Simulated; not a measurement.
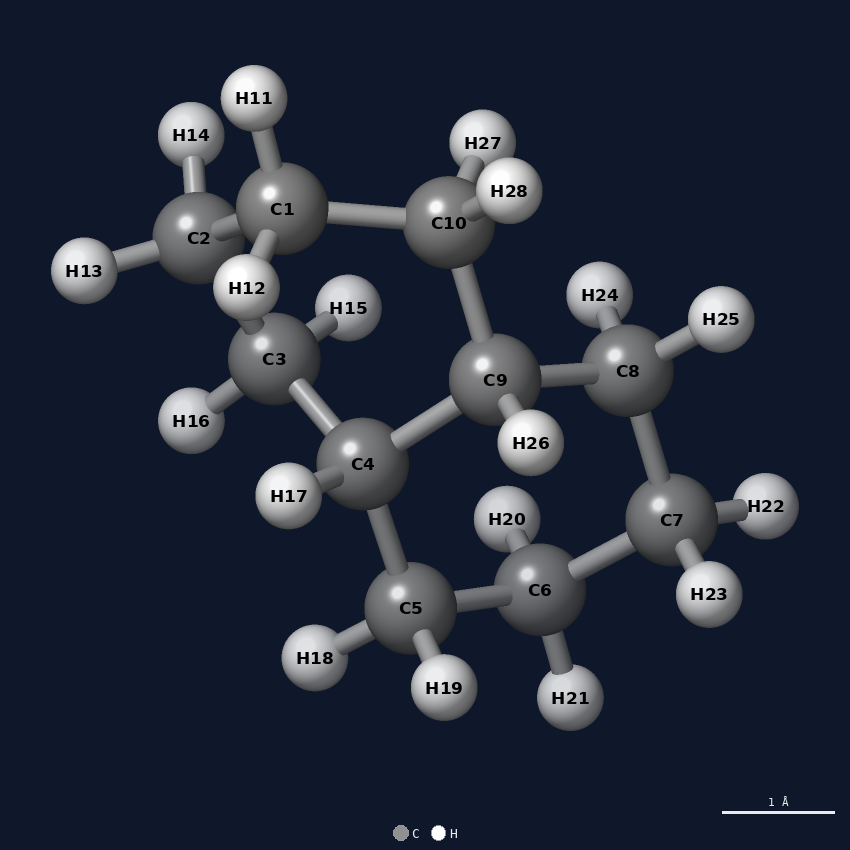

Computed geometry: PBE0-D4/def2-TZVP optimisation. No frequency run is at hand to confirm it as a minimum.

Give the bond lengths. Leave out bonds to hydrogen.

| bond | length (Å) | order |
| --- | --- | --- |
| C1–C2 | 1.532 | single |
| C1–C10 | 1.520 | single |
| C2–C3 | 1.537 | single |
| C3–C4 | 1.524 | single |
| C4–C5 | 1.526 | single |
| C4–C9 | 1.540 | single |
| C5–C6 | 1.521 | single |
| C6–C7 | 1.520 | single |
| C7–C8 | 1.519 | single |
| C8–C9 | 1.527 | single |
| C9–C10 | 1.540 | single |

The PBE0-D4/def2-TZVP relaxation behind this took 31 s (wall time) on one NVIDIA H100 GPU, with 4 threads of AMD EPYC 7R13. Shared host and GPU; development build.
